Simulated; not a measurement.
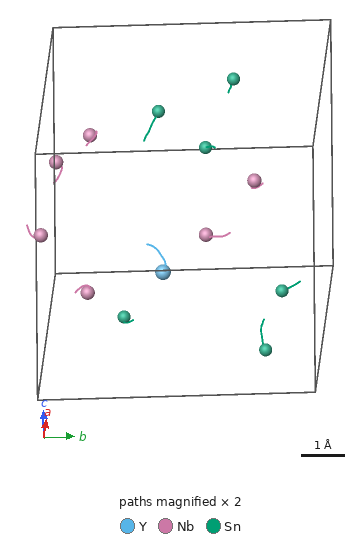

Molecular dynamics of an amorphous cell of composition YNb6Sn6 (13 atoms in the cell), 60 fs long. Lines trace each atom's path, in the colour of its element; spheres stand at the starting positions. The excursions are magnified 2 times. Seen from a free direction in the simulation cell.

Level of theory: DFT, PAW plane waves, PBE. Set-up: plane-wave cutoff 420 eV; k-point mesh 3 × 2 × 2; cold smearing 0.15 eV; Langevin thermostat (NVT); set temperature 1200 K; time step 1 fs.

The input:
```yaml
crystal:
  lattice:
    - [6.168363, -0.966465, -0.902515]
    - [0.301882, 6.644433, -0.298202]
    - [0.344664, 1.231983, 6.925245]
  atoms:
    - { symbol: "Y", position: [0.601219, 0.414867, 0.197911] }
    - { symbol: Nb, position: [0.674402, 0.028862, 0.619871] }
    - { symbol: Nb, position: [0.849001, 0.729964, 0.432477] }
    - { symbol: Nb, position: [0.207943, 0.003041, 0.56346] }
    - { symbol: Nb, position: [0.832909, 0.127005, 0.004479] }
    - { symbol: Nb, position: [0.296198, 0.59164, 0.501034] }
    - { symbol: Nb, position: [0.284012, 0.178422, 0.925258] }
    - { symbol: Sn, position: [0.235112, 0.597151, 0.887262] }
    - { symbol: Sn, position: [0.943701, 0.380405, 0.6765] }
    - { symbol: Sn, position: [0.806974, 0.661115, 0.869523] }
    - { symbol: Sn, position: [0.098761, 0.816041, 0.127251] }
    - { symbol: Sn, position: [0.51848, 0.848214, 0.1505] }
    - { symbol: Sn, position: [0.147803, 0.30406, 0.252717] }
kpoints:
  mp_grid: { grid: [3, 2, 2] }
magnetization:
  spin_polarized: false
scf:
  occupations: { method: cold, width: 0.15 }
hamiltonian:
  pseudopotentials: { kind: paw }
  xc: pbe
basis:
  ecutwfc: 420
  ecutrho_ratio: 9
md:
  timestep: 1.0
  n_steps: 60
  ensemble: nvt_langevin
  temperature: 1200.0
  initial_velocities: maxwell_boltzmann
  seed: 399761
```

Command:
```bash
dft run input.yaml --threads 2 --pin off --max-ram 2560MiB --backend cpu --events-out ev --progress --plain --runs-dir out
```

> What do the traces tell about the motion?

In the second half of the run the atoms are, in the root-mean-square, this far from where they began (common drift taken out): Y 0.32 Å, Nb 0.31 Å, Sn 0.24 Å. The run lasts only 60 fs, too short to tell vibration from diffusion. Over the second half the temperature averages 2960 K (spread ±338 K). That is above the set 1200 K, because the structure releases potential energy faster than the thermostat removes it. The potential energy still changes at the end, so equilibrium isn't shown. The potential energy in the second half lies on average 249 meV per atom below the first frame.

Limits of the set-up: the k-point mesh may be coarse for a cell with partly filled bands; the periodic images lie only 6.3 Å apart, so the values are limited by the cell's size.

The run took about 30 core-minutes on a shared host.
